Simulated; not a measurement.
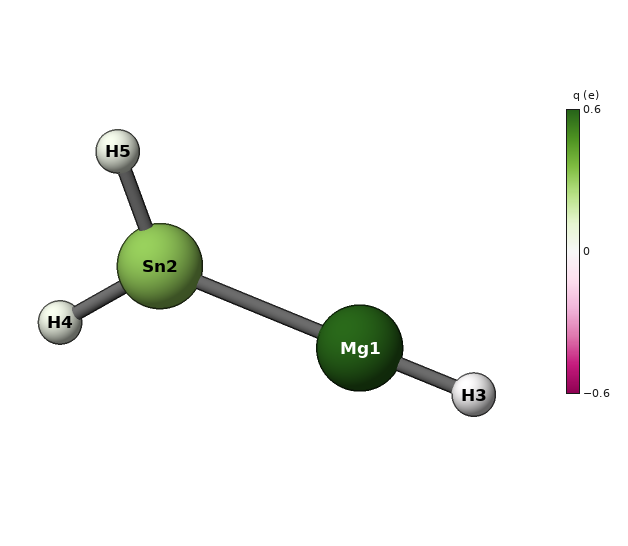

Atoms are coloured by their Mulliken charges. The species has charge +1 and is a spin singlet. The computed structure is the end point of a PBE0-D4/def2-TZVP optimisation. No frequency run is at hand to confirm it as a minimum. Level of theory: RKS PBE0-D4/def2-TZVP, core potentials on Sn.

Give the Mulliken charges atom by atom.

```csv
atom,value (e)
Mg1,0.59
Sn2,0.32
H3,−0.01
H4,0.05
H5,0.05
```

Mulliken values depend strongly on the basis set and can even reverse the polarity of a bond.

The PBE0-D4/def2-TZVP relaxation behind this (5 atoms in its input) needed 8.5 s on 2 threads of Intel Xeon Platinum 8488C. The host was shared, so the time is rough. The program was a development build.
